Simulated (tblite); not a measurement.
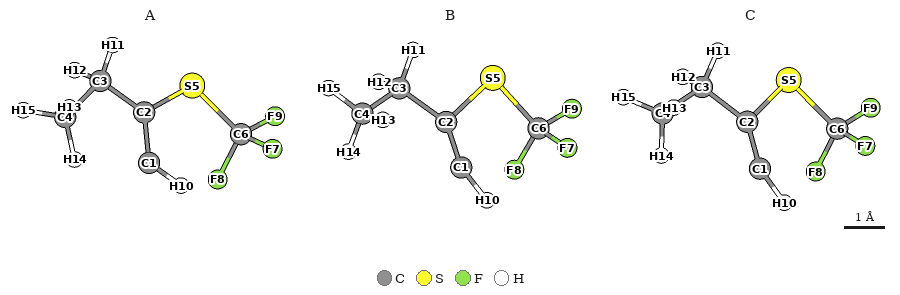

3 geometries from one relaxation of C5H6F3S (multiplicity 2), in shuffled order. The picture is a ball-and-stick view, seen at a tilt.

All numbers below come from tblite 0.8.0, GFN2-xTB geometry optimisation, gas phase. 

Question: Put them in the order of the run, from the start to the converged end.

Answer: A, C, B. They are steps 0, 30, 81, at +106.2 kJ/mol, +6.38 kJ/mol relative to the last. After 81 geometry steps the energy has fallen by 106.2 kJ/mol. The atom that moves furthest after the best rigid fit is H15 (0.75 Å). Largest moves by element: H 0.75 Å, C 0.33 Å, F 0.27 Å, S 0.21 Å. Some distances before and after: C2–S5 1.794 → 1.992 Å, C1–C2 1.344 → 1.253 Å, C6–F9 1.394 → 1.330 Å, C6–F8 1.386 → 1.338 Å. Among the angles between lasting bonds that change: C2–C1–H10 118.4° → 156.4°, C1–C2–C3 118.2° → 136.4°, C3–C2–S5 123.1° → 104.9°. Groups turn about C3–C4 by about 45°.

Time and hardware: the GFN2-xTB geometry optimisation behind this (15 atoms in its input) took 0.53 s of wall time on one thread of Arm Neoverse V1, with a peak memory of 0.18 GiB. The host was shared with other jobs.
